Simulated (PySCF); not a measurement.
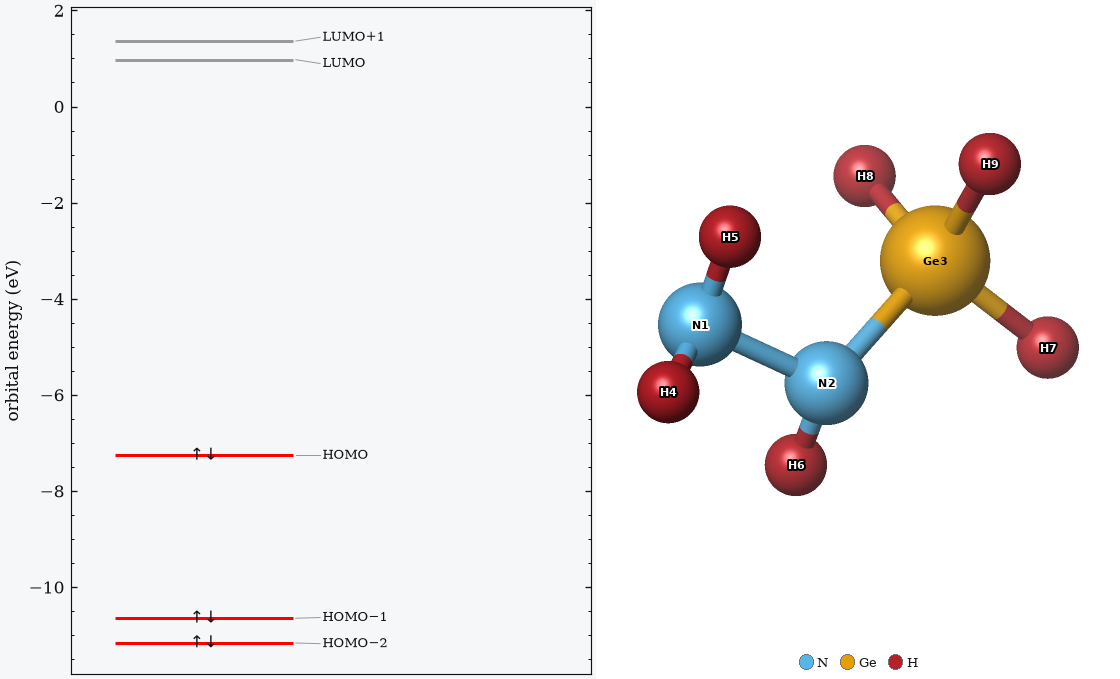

GeN₂H₆, SMILES N[NH][GeH3], singlet. Kohn-Sham orbital energies near the frontier, CAM-B3LYP/def2-SVPD with PySCF, at a GFN2-xTB geometry (no frequency check), isolated molecule; empty levels in grey, levels within 0.03 eV side by side.

Q: Where do the frontier orbitals lie?

A: HOMO at −7.26 eV, LUMO at 0.97 eV, 8.23 eV apart.

Q: List the levels with the atoms that carry most of them (a dash for levels above zero or within 0.03 eV of another, where shares mean little).

A:
| orbital | energy (eV) | Löwdin shares |
| --- | --- | --- |
| LUMO+1 | 1.36 | – |
| LUMO | 0.97 | – |
| HOMO | −7.26 | N2 45 %, N1 37 %, Ge3 6 % |
| HOMO−1 | −10.65 | Ge3 26 %, N1 25 %, H8 19 % |
| HOMO−2 | −11.16 | Ge3 37 %, H7 32 %, N2 10 % |

Caveats: the tight-binding geometry is rougher than a DFT one and adds to the error; empty levels above zero depend strongly on the basis.

The TDDFT CAM-B3LYP/def2-SVPD run behind this (9 atoms in its input) took 9.7 s on one thread of Arm Neoverse V1, with a peak memory of 0.53 GiB. The host was shared with other jobs, which can slow a run.
